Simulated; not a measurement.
**Dielectric function and optical constants of Y**

Aim: the dielectric function of Y, and the optical constants that follow from it.

Calculated with an electronic-structure code; DFT, PBE, plane-wave PAW, default files, scalar-relativistic, independent-particle optical response without local fields.

**1. Starting point**

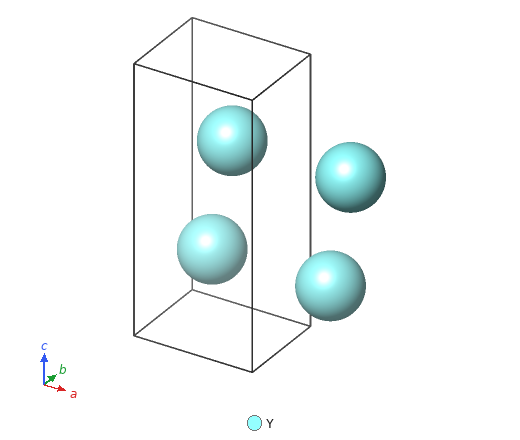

The starting structure, seen slightly off an axis (yttrium light teal). 2×1×1 cells are drawn.

**2. Ground state and bands**

The self-consistent density comes first; it also tells whether there is a gap, which decides the occupations and the need for a Drude term.

This step: DFT, PBE, plane-wave PAW, default files, scalar-relativistic, ground state.

File input.yaml:

```yaml
crystal:
  lattice:
    - [3.6474, 0.0, 0.0]
    - [-1.8237, 3.1587410578, 0.0]
    - [0.0, 0.0, 5.7306]
  atoms:
    - { symbol: "Y", position: [0.6666666667, 0.3333333333, 0.75] }
    - { symbol: "Y", position: [0.3333333333, 0.6666666667, 0.25] }
kpoints:
  mp_grid: { grid: [7, 7, 4] }
  band_path:
    path:
      - [[0.0, 0.0, 0.0], [0.5, 0.0, 0.0], [0.33333333, 0.33333333, 0.0], [0.0, 0.0, 0.0], [0.0, 0.0, 0.5], [0.5, 0.0, 0.5], [0.33333333, 0.33333333, 0.5], [0.0, 0.0, 0.5]]
      - [[0.5, 0.0, 0.5], [0.5, 0.0, 0.0]]
      - [[0.33333333, 0.33333333, 0.0], [0.33333333, 0.33333333, 0.5]]
    npoints: 6
scf:
  occupations: { method: fermi_dirac, width: 0.05 }
  n_extra_bands: 6
hamiltonian:
  xc: pbe
  pseudopotentials: { kind: paw }
output:
  forces: true
  stress: true
  populations: true
  write_bands: true
  write_density: true
  write_potential: true
  elf: true
  volumetric_format: npy
```

The run is started by

```
$ dft run input.yaml --threads 4 --pin off --max-ram 8192MiB --backend cpu --events-out ev --progress --plain --runs-dir out
```

Numbers of over 12 decimals in the logs are rounded to 6 here.

Log:

```text
scf.n_extra_bands = 6 over 11 filled bands (N_el = 22.0): the run solves 17 bands
Engine: dft, x86_64-unknown-linux-gnu
Pseudopotentials: kind: paw
Pseudopotential: Y, paw, valence charge 11, recommended cutoff 420 eV (normal), Y.paw
Functional definition: PBE
  parameter kappa = 0.804
  parameter beta = 0.066725
  exchange = pbe_x(kappa = kappa, mu = beta*pi^2/3)
  correlation = pbe_c(beta = beta)
Crystal: 2 atoms, lattice volume = 66.023 Å³
Basis set: ecut = 420 eV, 1267 PW (Γ), exchange–correlation on 50×50×80 points (8 copies of the dense FFT grid, shifted against one another)
Bands: 17, of which v1, the nominal top of the filled ones, is band 11 counted from 1 (10 counted from 0)
Symmetry: 24 space group operations
Space group: P63/mmc (ITA 194), of the structure as read, at distance tolerance 4.0e-5 Å
k-points: 24 of 196
Non-local potential: Y, projectors of the file, l = 0: 3, l = 1: 2, l = 2: 2, l = 3: 1
PAW form: soft (Blöchl's): semilocal exchange-correlation on the pseudo side does not see the compensation charge
PAW one-centre angular grid: Y, 590 points (default); XC on 64 Gauss nodes
Initial density: superposition of atomic densities (neutral atoms: chi_scale 0, normalization atom), corrected by the library's trained network
Initial wavefunctions: pseudopotential atomic-orbital guess
Functional: x = pbe(κ = 0.804, μ = 0.219515), c = pbe(β = 0.066725)
SCF iter   1: F=—  HF=-7697.358509 eV  |F-HF|=—  |Δ(HF+E_count)|=         —  Δρ=1.83e-3  dr2=2.18e-3  ethr=1.77e-3  ⟨swp⟩=5.5  Hψ=1780  notcnv=0
preconditioner: auto → Kerker (q_TF=auto, 2.272 Å⁻¹)  [metal: Δε(μ)=0.064 eV  Ē_g=3.346 eV  σ=0.050 eV  W_gap=0.31  n_scr=22 (ndim 8)  ℏωp=11.2 eV  f_vac=0.000  D(μ)=3.51/eV (n_scr^D=34)]
SCF iter   2: F=—  HF=-7697.358856 eV  |F-HF|=—  |Δ(HF+E_count)|=   3.47e-4  Δρ=1.20e-3  dr2=8.99e-4  ethr=9.89e-6  ⟨swp⟩=2.2  Hψ=814  notcnv=0
SCF iter   3: F=—  HF=-7697.359171 eV  |F-HF|=—  |Δ(HF+E_count)|=   3.15e-4  Δρ=2.59e-4  dr2=6.14e-5  ethr=4.09e-6  ⟨swp⟩=2.2  Hψ=489  notcnv=0
SCF iter   4: F=—  HF=-7697.359147 eV  |F-HF|=—  |Δ(HF+E_count)|=   2.40e-5  Δρ=1.40e-4  dr2=9.22e-6  ethr=2.79e-7  ⟨swp⟩=2.4  Hψ=566  notcnv=0
SCF iter   5: F=—  HF=-7697.359148 eV  |F-HF|=—  |Δ(HF+E_count)|=   4.75e-7  Δρ=1.63e-5  dr2=1.27e-7  ethr=4.19e-8  ⟨swp⟩=2.0  Hψ=615  notcnv=0
SCF iter   6: F=-7697.359148 eV  HF=-7697.359148 eV  |F-HF|=1.27e-8  |Δ(HF+E_count)|=  6.22e-10  Δρ=5.75e-6  dr2=1.87e-8  ethr=4.55e-10  ⟨swp⟩=8.6  Hψ=2414  notcnv=0
SCF 1 converged in 6 iterations: F = -7697.359148 eV  dr2 = 1.87e-8
  greatest PAW one-centre occupation: 0.994 electrons in one spin orbital (limit 2), on the Y atom at site 1 (counted from 0), in its partial waves of l = 0
NSCF: frozen V_eff on 57 k-points
SCF converged after 6 iterations
Free energy (F): -7697.359148 eV
Harris-Foulkes:  -7697.359148 eV  (|F-HF|=1.27e-8)
Internal energy: -7697.329470 eV  (E = F + TS)
E sigma→0 (E₀):  -7697.344309 eV
Entropy (-TS):   -0.029678 eV (-14.839 meV/atom)
Fermi energy:    9.285940 eV
--- Per-component energies (eV) ---
  E_band       = -245.271758
  E_kinetic    = 608.614488
  E_local      = -1232.085286  (includes V_loc(G=0)·N_el)
  E_nonlocal   = 100.185834
  E_hartree    = 390.669946
  E_xc         = -345.661689
  E_vxc        = -396.783047  (∫ρ·V_xc dr)
  E_paw        = -5650.703654  (= ΣΔE_a)
  E_vpaw       = -106.538936  (= ΣTr[D̂ρ^β])
  E_aug_tail   = 0.000007  (compensation charges beyond the density's cutoff)
  E_ewald      = -1568.349115
  E_smearing   = -0.029678  (= −TS)
  E_closure    = -0.000000  (closes the sum)
  Σ components = -7697.359148   (vs F -7697.359148, Δ=0.00e0)
--- Forces (eV/Å), atoms counted from 1 ---
  atom   1  Y      0.00000000     0.00000000     0.00000000
  atom   2  Y      0.00000000    -0.00000000    -0.00000000
  max |Σ_I F_I| component: 9.25e-18 eV/Å
--- Stress (GPa, compression-positive) ---
        0.166024      -0.000000       0.000000
       -0.000000       0.166024      -0.000000
        0.000000      -0.000000      -0.602285
  P = ⅓ Tr σ = -0.0901 GPa (-0.901 kbar)
--- Band table (eV; the first three rows and the last of 24) ---
  k-point 0: bands = [... 7 lower, -13.0856, 4.6361, 7.4345, 10.1357, 11.0215, 11.0215, 11.3129, 11.6192, ... 2 higher]
  k-point 1: bands = [... 7 lower, -13.1359, 5.0314, 7.0968, 9.9274, 10.8802, 10.8802, 10.9426, 11.3293, ... 2 higher]
  k-point 2: bands = [... 7 lower, -13.1668, 6.0512, 6.0512, 10.2201, 10.2201, 10.9448, 10.9448, 10.9448, ... 2 higher]
  k-point 23: bands = [... 7 lower, -13.1907, 8.4309, 8.4309, 9.3214, 9.3214, 9.7172, 9.7172, 11.9080, ... 2 higher]
--- Löwdin populations: 2 sites ---
  site symbol       q [e]
     0      Y     10.9356
     1      Y     10.9356
  spilling = 0.005859 (of n_electrons = 22.000000)
```

The job ended after 0.67 s (4 threads of Intel Xeon Platinum 8488C (Sapphire Rapids), shared host; peak memory 0.46 GiB).

The column dr2 measures how far the density is from self-consistency, as an energy; F and HF (Harris–Foulkes) agree once it is small.

Numbers from this step:

| Property | Result |
| --- | --- |
| free energy | -7697.3591 eV |
| Fermi energy | 9.286 eV |
| electrons | 22 |
| symmetry operations | 24 |
| pressure | -0.09008 GPa |
| volume | 66.02 Å³ |
| gap on the path | 0 eV |

There are states at the Fermi level within the smearing, so the occupations stay smeared and the carriers get a Drude term. The cell is left with a pressure of -0.1 GPa, as it stands unrelaxed at this level.

The electronic bands at the labelled points (eV, zero at the Fermi level; # counts the bands kept):

```
    point     #1     #2     #3     #4    #5    #6
        Γ  -4.65  -1.85   0.85   1.74  1.74  2.03
        M  -1.66  -1.18  -0.81  -0.12  1.37  1.47
        K  -0.69  -0.67  -0.67  -0.46  1.06  1.06
        Γ  -4.65  -1.85   0.85   1.74  1.74  2.03
        A  -3.23  -3.23   0.93   0.93  1.66  1.66
        L  -1.64  -1.64   0.06   0.06  1.36  1.36
        H  -0.39  -0.39  -0.37  -0.37  0.39  0.39
        A  -3.23  -3.23   0.93   0.93  1.66  1.66
jump to L  -1.64  -1.64   0.06   0.06  1.36  1.36
        M  -1.66  -1.18  -0.81  -0.12  1.37  1.47
jump to K  -0.69  -0.67  -0.67  -0.46  1.06  1.06
        H  -0.39  -0.39  -0.37  -0.37  0.39  0.39
```

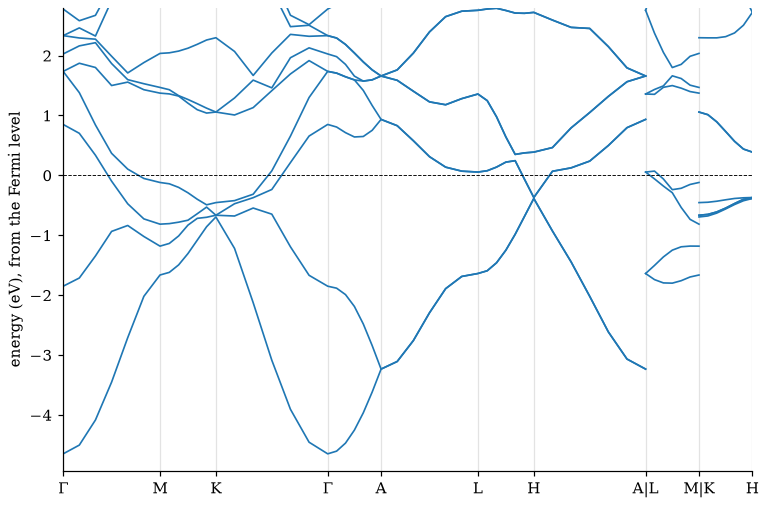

Electronic bands along the path.

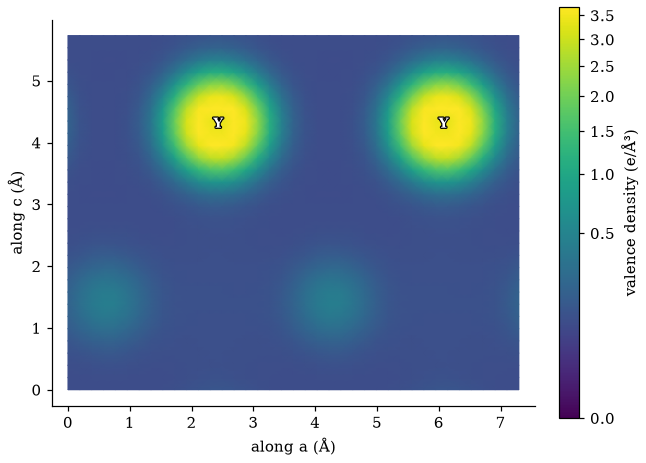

Valence density in the ac plane at fractional y = 0.333, with atoms of Y within 0.2 Å of it. It is the smooth field of the valence electrons, not physical close to the nuclei. The colour scale is stretched toward low values.

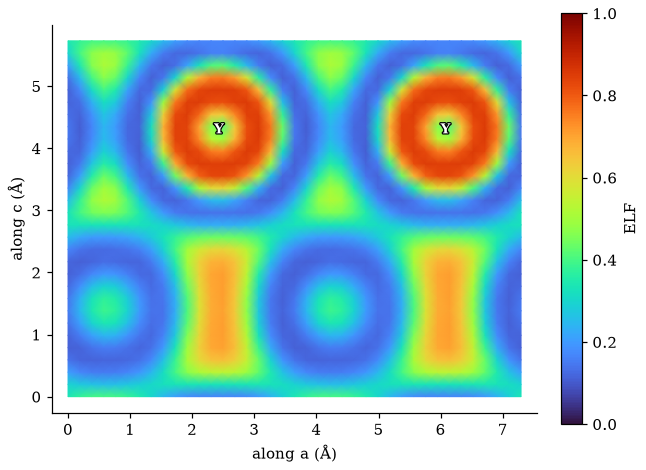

ELF in the ac plane at fractional y = 0.333, with atoms of Y within 0.2 Å of it. It is the smooth field of the valence electrons, not physical close to the nuclei.

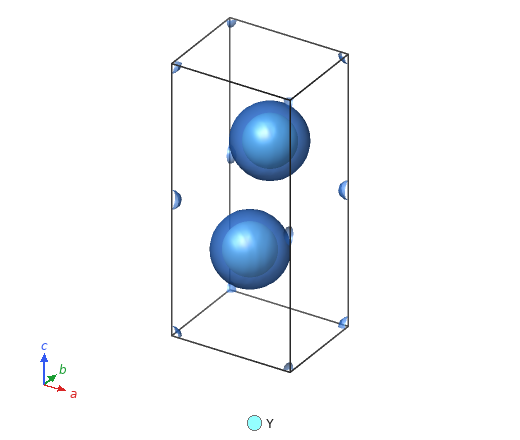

Surface of ELF = 0.78.

**3. Spectrum**

With the density converged, the vertical transitions are summed over the zone.

This step: DFT, PBE, plane-wave PAW, default files, scalar-relativistic, independent-particle optical response without local fields.

input.yaml, the sections that differ from step 2:

```yaml
kpoints:
  mp_grid: { grid: [9, 9, 5] }
scf:
  occupations: { method: fermi_dirac, width: 0.05 }
output:
  optics:
    e_range: [0, 20]
    de: 0.05
    sigma: 0.1
    drude_damping: 0.03
    nscf_kmesh: { grid: [12, 12, 6] }
    bands: { spectra_wanted_up_to: 20 }
# crystal, hamiltonian: as in step 2
```

Log:

```text
[...]
Crystal: 2 atoms, lattice volume = 66.023 Å³
Basis set: ecut = 420 eV, 1267 PW (Γ)
Bands: 15, of which v1, the nominal top of the filled ones, is band 11 counted from 1 (10 counted from 0)
Symmetry: 24 space group operations
[...]
k-points: 36 of 405
[...]
SCF iter   1: F=—  HF=-7697.349823 eV  |F-HF|=—  |Δ(HF+E_count)|=         —  Δρ=1.61e-3  dr2=1.21e-3  ethr=1.77e-3  ⟨swp⟩=4.4  Hψ=2377  notcnv=0
[...]
SCF iter   9: F=-7697.350612 eV  HF=-7697.350612 eV  |F-HF|=0.00e0  |Δ(HF+E_count)|=  1.27e-11  Δρ=3.07e-8  dr2=6.44e-13  ethr=1.00e-12  ⟨swp⟩=2.1  Hψ=1084  notcnv=0
SCF 1 converged in 9 iterations: F = -7697.350612 eV  dr2 = 6.44e-13
[...]
NSCF: frozen V_eff on 76 k-points
output.optics: what the bands over the 49 summed would add to eps1, eps2 and the energy-loss function is held between a lower and an upper bound (5 Lanczos steps). eps1, eps2 and their loss function (loss_summed_bands) are given on every row as the summed bands alone make them. Along an axis, on a row where the two bounds hold the loss function to about 1 % of the greater of itself and 0.5 % of |1/eps|, its cell (loss_completed) is given, with the completed eps1 and eps2 that it is formed of (a cell that is left empty reads nan in the table and null in the record). The two bounds hold it so along every axis on all 400 rows up to 20.000 eV. [rest of the remark cut]
SCF converged after 9 iterations
Free energy (F): -7697.350612 eV
[...]
Internal energy: -7697.315806 eV  (E = F + TS)
E sigma→0 (E₀):  -7697.333209 eV
Entropy (-TS):   -0.034806 eV (-17.403 meV/atom)
Fermi energy:    9.275394 eV
[...]
--- Band table (eV; the first three rows and the last of 36) ---
  k-point 0: bands = [... 7 lower, -13.0831, 4.6367, 7.4391, 10.1330, 11.0283, 11.0283, 11.3140, 11.6270]
  k-point 1: bands = [... 7 lower, -13.1207, 4.8928, 7.2315, 9.9619, 10.9147, 10.9147, 11.0685, 11.4247]
  k-point 2: bands = [... 7 lower, -13.1426, 5.5955, 6.5208, 10.0107, 10.5029, 10.8794, 10.8794, 11.0781]
  k-point 35: bands = [... 7 lower, -13.1909, 8.8505, 8.8742, 8.8742, 8.9103, 9.7517, 9.7517, 11.7650]
```

Wall time 24 s (4 threads); peak memory 1.3 GiB.

This step gave:

| Property | Result |
| --- | --- |
| main peak of the optical conductivity above 1 eV, first axis | 1.737 eV |
| centre of weight of the strongest loss peak in the window | 11.49 eV |
| Drude plasma energy, first axis | 3.237 eV |
| bands summed | 49 |
| spectra valid up to | 28.03 eV |
| program's estimate of the k-sum error in Im epsilon | 0.2 % |
| electrons in the f-sum | 19.70 |

The Im ε has structure finer than the step of the table below, so its rows give means over 2 eV, whole bins alone (the curve runs from 0.3 to 20 eV). Peaks (eV: height): E ∥ x or y 1.1: 29.5, 1.7: 28.7, 7.2: 6.08; E ∥ z 1.6: 36.6.

Table of Im ε by photon energy; means over each step:

```
photon energy (eV)  E ∥ x or y   E ∥ z
                 2        19.2    21.2
                 4        4.86    4.29
                 6        3.35    2.24
                 8        2.46    2.34
                10       0.560   0.573
                12       0.285   0.273
                14       0.134   0.161
                16       0.103  0.0861
                18      0.0807  0.0626
```

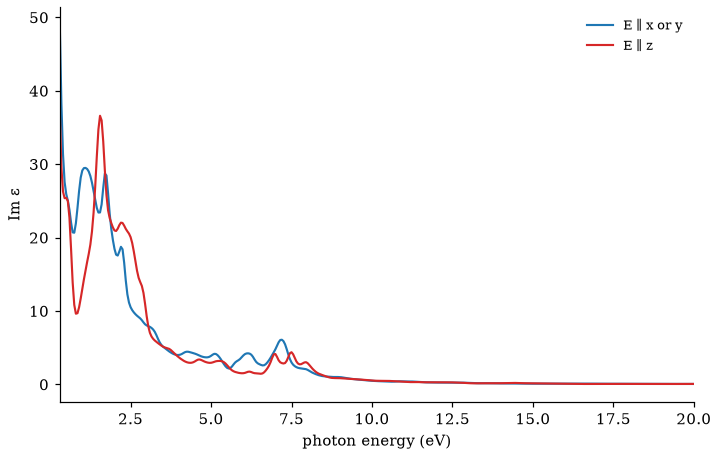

Im ε against photon energy.

The Re ε by photon energy:

```
photon energy (eV)  E ∥ x or y   E ∥ z
                 1        9.47    2.58
                 2       -6.14   -3.26
                 3       -4.50   -12.1
                 4       -1.70   -4.64
                 5      -0.676   -1.96
                 6       0.426  -0.977
                 7       0.783  -0.141
                 8       -2.16   -2.01
                 9       -1.09   -1.05
                10      -0.560  -0.521
                11     -0.0876  -0.155
                12       0.185   0.183
                13       0.365   0.355
                14       0.577   0.615
                15       0.770   0.706
                16       0.915   0.838
                17        1.03    1.01
                18        1.17    1.15
                19        1.30    1.30
                20        1.50    1.49
```

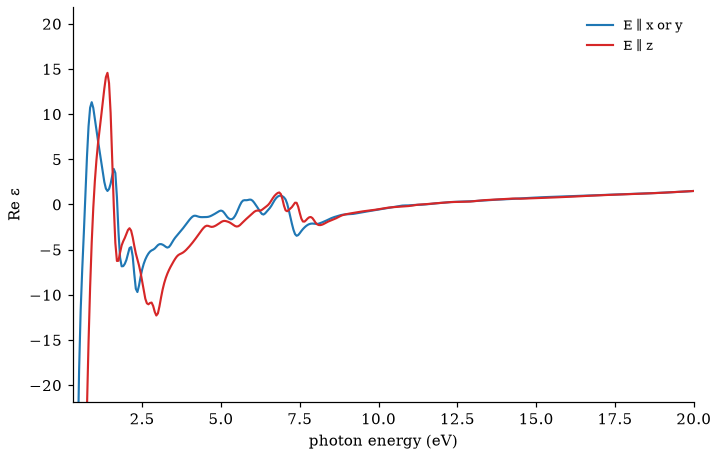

Re ε, plotted against photon energy. Below 1 eV the curve runs off the scale.

[end of part 1 of 2]

[Logs are printed without paths, hosts, clocks, repeated set-up lines and the standing remarks that a program may print on its own settings, such as how far it seeks lower states.]

[Hosts, paths, dates, database ids (printed as entryN), source tags and the programs' standing remarks are cut or masked in the printed files.]
